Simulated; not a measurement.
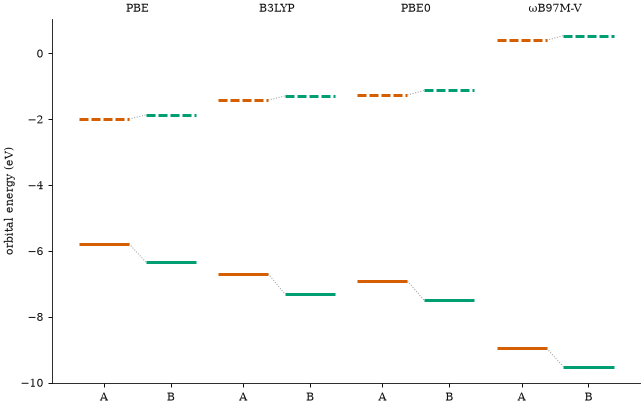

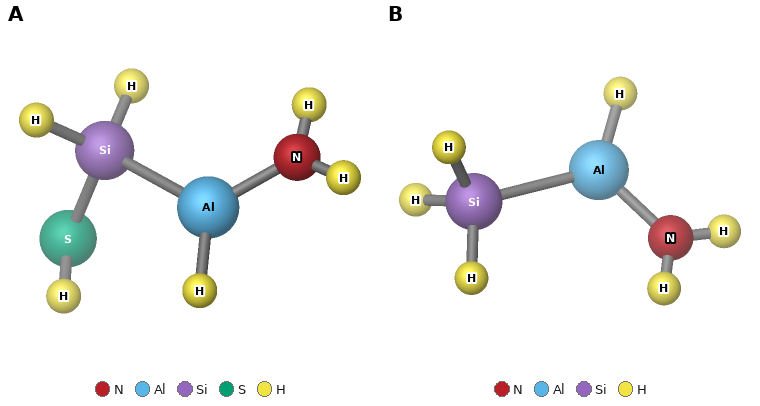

One change: A, AlSiNH₆S (SMILES [NH2][AlH][SiH2]S), becomes B, AlSiNH₆ (SMILES [NH2][AlH][SiH3]). SH on Si is replaced by H. HOMO (solid) and LUMO (dashed) computed in def2-TZVPP at PBE0-D4/def2-TZVP geometries, both minima by their frequencies, gas phase. Empty levels above zero depend strongly on the basis.

Question: What does the change do to HOMO and LUMO?

Answer: PBE: the HOMO falls by 0.56 eV, the LUMO rises by 0.13 eV, and the separation goes from 3.79 to 4.47 eV. B3LYP: the HOMO falls by 0.62 eV, the LUMO rises by 0.13 eV, and the separation goes from 5.28 to 6.02 eV. PBE0: the HOMO falls by 0.59 eV, the LUMO rises by 0.14 eV, and the separation goes from 5.65 to 6.38 eV. ωB97M-V: the HOMO falls by 0.55 eV, the LUMO rises by 0.15 eV, and the separation goes from 9.36 to 10.06 eV.

Question: Do the functionals agree on the effect?

Answer: They agree on the direction for both levels; the HOMO shift lies between −0.62 and −0.55 eV and the LUMO shift between 0.13 and 0.15 eV, while the separations themselves differ by up to 5.6 eV between functionals.

Known limits of this run: one conformer of each flexible molecule.
